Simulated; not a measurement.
**Single-point calculation, with input and output: HfMg₃**

System: HfMg₃ (I4/mmm, 4 atoms in the cell).
Method: DFT PBE, scalar-relativistic, plane waves, PAW, no spin polarisation.

The structure was built on a prototype by a generator; it need not be a known phase. It belongs to a series of runs on one base structure; here: TiAl3 (D0_22) type (I4/mmm, No. 139). Figures and captions count atoms from 1; the log counts them from 0 in places.

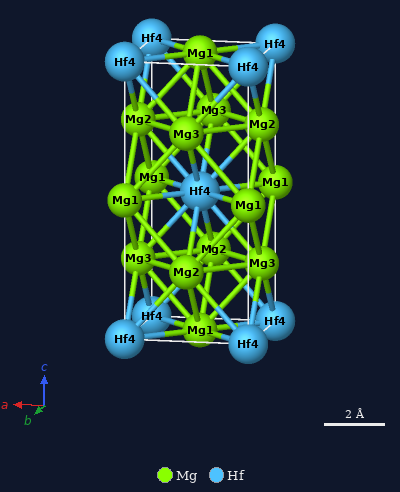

The input geometry (ball-and-stick view of the cell 2 times as large as that of the calculation, set on its symmetry axes, seen at an oblique angle; atoms are numbered from 1 in the order of the input).

### Results in brief

| quantity | value |
| --- | --- |
| outcome | converged |
| space group (tolerance 0.01 Å) | I4/mmm (139) |
| electrons treated | 56 |
| free energy | −21491.6988 eV |
| Fermi energy | 9.357 eV |
| gap on the k-point mesh | none (metallic) |
| pressure | 1.28 GPa |
| largest force (length of the vector) | under 0.001 eV/Å |
| hardware | 1 thread of Intel Xeon (Granite Rapids), 176 GiB of memory available, shared host |
| wall time | 4.6 s |
| peak memory | 0.42 GiB |

### Notes

Spin–orbit coupling is left out, which matters for Hf.

### The input
```yaml
crystal:
  lattice:
    - [-2.1387222206, 2.1387222206, 4.7774054797]
    - [2.1387222206, -2.1387222206, 4.7774054797]
    - [2.1387222206, 2.1387222206, -4.7774054797]
  atoms:
    - { symbol: Mg, position: [0.5, 0.5, 0.0] }
    - { symbol: Mg, position: [0.25, 0.75, 0.5] }
    - { symbol: Mg, position: [0.75, 0.25, 0.5] }
    - { symbol: Hf, position: [0.0, 0.0, 0.0] }
basis:
  ecutwfc: 420
kpoints:
  mp_grid: { grid: [6, 6, 6] }
hamiltonian:
  xc: pbe
scf:
  occupations: { method: gaussian, width: 0.1 }
  lower_state_search: "off"
output:
  forces: true
  stress: true
  eigenvalues: true
```

Launch command:
```bash
dft run input.yaml --threads 1 --pin off --max-ram 2560MiB --backend cpu --events-out ev --progress --plain --runs-dir out
```

### What the program printed
```
Engine: dft, x86_64-unknown-linux-gnu
Pseudopotentials: kind: paw
Pseudopotential: Mg, paw, valence charge 10, recommended cutoff 420 eV (normal), Mg.paw
Pseudopotential: Hf, paw, valence charge 26, recommended cutoff 420 eV (normal), Hf.paw
Functional definition: PBE
  parameter kappa = 0.804
  parameter beta = 0.06672455060314922
  exchange = pbe_x(kappa = kappa, mu = beta*pi^2/3)
  correlation = pbe_c(beta = beta)
Crystal: 4 atoms, lattice volume = 87.410 Å³
Basis set: ecut = 420 eV, 1735 PW (Γ), exchange–correlation on 80×80×80 points (8 copies of the dense FFT grid, shifted against one another)
Bands: 34, of which v1, the nominal top of the filled ones, is band 28 counted from 1 (27 counted from 0)
Symmetry: 16 space group operations
Space group: I4/mmm (ITA 139), of the structure as read, at distance tolerance 4.4e-5 Å
k-points: 30 of 216
Non-local potential: Mg, projectors of the file, l = 0: 3, l = 1: 2, l = 2: 1
Non-local potential: Hf, projectors of the file, l = 0: 3, l = 1: 2, l = 2: 2, l = 3: 3
PAW form: soft (Blöchl's): semilocal exchange-correlation on the pseudo side does not see the compensation charge
PAW one-centre angular grid: Mg, 110 points (default); XC on 64 Gauss nodes
PAW one-centre angular grid: Hf, 590 points (default); XC on 64 Gauss nodes
Initial density: superposition of atomic densities (neutral atoms: chi_scale 0, normalization atom), corrected by the library's trained network
Initial wavefunctions: pseudopotential atomic-orbital guess
Functional: x = pbe(κ = 0.804, μ = 0.2195149727645171), c = pbe(β = 0.06672455060314922)
SCF iter   1: F=—  HF=-21491.699146 eV  |F-HF|=—  |Δ(HF+E_count)|=         —  Δρ=1.87e-3  dr2=3.49e-3  ethr=1.77e-3  ⟨swp⟩=5.9  Hψ=4380  notcnv=0
preconditioner: auto → Kerker (q_TF=auto, 2.533 Å⁻¹)  [metal: Δε(μ)=0.014 eV  Ē_g=10.509 eV  σ=0.100 eV  W_gap=0.08  n_scr=30 (ndim 8)  ℏωp=19.5 eV  f_vac=0.000  D(μ)=4.56/eV (n_scr^D=36)]
SCF iter   2: F=—  HF=-21491.698947 eV  |F-HF|=—  |Δ(HF+E_count)|=   1.99e-4  Δρ=1.23e-3  dr2=1.65e-3  ethr=6.23e-6  ⟨swp⟩=1.0  Hψ=1260  notcnv=0
SCF iter   3: F=—  HF=-21491.698893 eV  |F-HF|=—  |Δ(HF+E_count)|=   5.46e-5  Δρ=2.62e-4  dr2=9.89e-5  ethr=2.94e-6  ⟨swp⟩=2.0  Hψ=1355  notcnv=0
SCF iter   4: F=—  HF=-21491.698804 eV  |F-HF|=—  |Δ(HF+E_count)|=   8.83e-5  Δρ=1.74e-4  dr2=2.10e-5  ethr=1.77e-7  ⟨swp⟩=2.0  Hψ=1750  notcnv=0
SCF iter   5: F=—  HF=-21491.698801 eV  |F-HF|=—  |Δ(HF+E_count)|=   2.83e-6  Δρ=4.58e-5  dr2=1.36e-6  ethr=3.75e-8  ⟨swp⟩=2.0  Hψ=1391  notcnv=0
SCF iter   6: F=—  HF=-21491.698801 eV  |F-HF|=—  |Δ(HF+E_count)|=   2.11e-7  Δρ=1.04e-5  dr2=7.37e-8  ethr=1.79e-10  ⟨swp⟩=5.6  Hψ=4581  notcnv=0
SCF iter   7: F=-21491.698801 eV  HF=-21491.698801 eV  |F-HF|=9.89e-9  |Δ(HF+E_count)|=   6.24e-8  Δρ=4.57e-6  dr2=1.59e-8  ethr=1.32e-10  ⟨swp⟩=4.0  Hψ=3171  notcnv=0
SCF 1 converged in 7 iterations: F = -21491.698801 eV  dr2 = 1.59e-8
  greatest PAW one-centre occupation: 1.000 electrons in one spin orbital (limit 2), on the Mg atom at site 0 (counted from 0), in its partial waves of l = 0
```

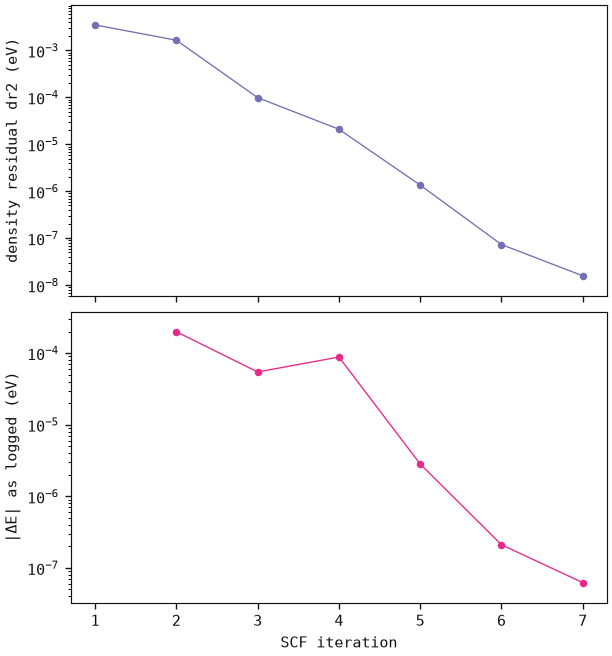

Convergence of the self-consistent field: density residual dr2 and size of the energy change against the SCF iteration. The residual falls at every step.

```
SCF converged after 7 iterations
Free energy (F): -21491.698801 eV
Harris-Foulkes:  -21491.698801 eV  (|F-HF|=9.89e-9)
Internal energy: -21491.676019 eV  (E = F + TS)
E sigma→0 (E₀):  -21491.687410 eV
Entropy (-TS):   -0.022783 eV (-5.696 meV/atom)
Fermi energy:    9.356940 eV
--- Per-component energies (eV) ---
  E_band       = -1191.078169
  E_kinetic    = 647.384780
  E_local      = -11072.496226  (includes V_loc(G=0)·N_el)
  E_nonlocal   = -958.021575
  E_hartree    = 4612.318901
  E_xc         = -384.794064
  E_vxc        = -375.472284  (∫ρ·V_xc dr)
  E_paw        = -7802.813234  (= ΣΔE_a)
  E_vpaw       = 1342.886649  (= ΣTr[D̂ρ^β])
  E_aug_tail   = -0.000010  (compensation charges beyond the density's cutoff)
  E_ewald      = -6533.254590
  E_smearing   = -0.022783  (= −TS)
  E_closure    = 0.000000  (closes the sum)
  Σ components = -21491.698801   (vs F -21491.698801, Δ=0.00e0)
--- Forces (eV/Å), atoms counted from 1 ---
  atom   1  Mg     0.00000000     0.00000000    -0.00000000
  atom   2  Mg    -0.00000000     0.00000000     0.00000000
  atom   3  Mg     0.00000000     0.00000000     0.00000000
  atom   4  Hf     0.00000000     0.00000000    -0.00000000
  max |Σ_I F_I| component: 2.95e-17 eV/Å
--- Stress (GPa, compression-positive) ---
        2.275419       0.000000      -0.000000
        0.000000       2.275419      -0.000000
        0.000000       0.000000      -0.703437
  P = ⅓ Tr σ = 1.2825 GPa (12.825 kbar)
--- Band table (eV; the first three rows and the last of 30) ---
  k-point 0: bands = ["-65.9467", "-65.9425", "-65.7572", "-53.0901", "-32.7265", "-32.7265", "-32.6986", "-32.6986", "-32.6765", "-32.6695", "-32.5305", "-32.5033", "-32.5033", "-21.7406", "-21.6946", "-21.6946", "-3.0821", "-3.0796", "-3.0796", "-3.0714", "-3.0697", "-3.0471", "-3.0471", "2.4123", "7.9156", "8.6045", "8.9752", "9.2986", "9.2986", "10.7302", "12.3220", "12.3220", "12.3318", "13.4504"]
  k-point 1: bands = ["-65.9462", "-65.9430", "-65.7572", "-53.0900", "-32.7274", "-32.7189", "-32.7064", "-32.6980", "-32.6755", "-32.6703", "-32.5306", "-32.5034", "-32.5033", "-21.7401", "-21.6991", "-21.6981", "-3.0816", "-3.0800", "-3.0798", "-3.0717", "-3.0690", "-3.0473", "-3.0472", "2.9208", "8.3283", "8.3821", "8.5326", "8.5386", "9.5086", "9.7894", "11.7619", "12.1583", "12.4923", "14.0517"]
  k-point 2: bands = ["-65.9451", "-65.9441", "-65.7572", "-53.0898", "-32.7293", "-32.7220", "-32.7036", "-32.6967", "-32.6734", "-32.6721", "-32.5309", "-32.5036", "-32.5034", "-21.7391", "-21.7064", "-21.7052", "-3.0807", "-3.0807", "-3.0803", "-3.0723", "-3.0677", "-3.0475", "-3.0474", "4.3627", "7.5350", "7.8815", "8.0896", "8.5237", "9.0027", "9.4757", "10.6886", "12.2929", "12.7069", "13.4283"]
  k-point 29: bands = ["-65.9467", "-65.9425", "-65.7572", "-53.0901", "-32.7267", "-32.7267", "-32.6986", "-32.6986", "-32.6755", "-32.6694", "-32.5315", "-32.5033", "-32.5033", "-21.7421", "-21.6946", "-21.6946", "-3.0818", "-3.0798", "-3.0798", "-3.0715", "-3.0694", "-3.0472", "-3.0472", "4.0529", "4.3397", "8.2921", "9.3878", "10.4017", "10.4017", "10.4360", "10.4360", "10.8434", "13.2220", "16.1479"]
```

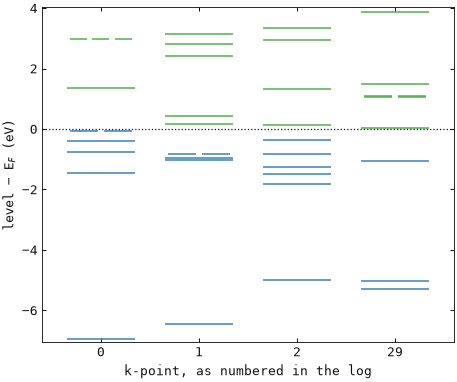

Kohn–Sham levels near the Fermi level (dotted) at the few k-points that the log prints; levels within 0.02 eV of each other stand side by side. The system is metallic on the full mesh.
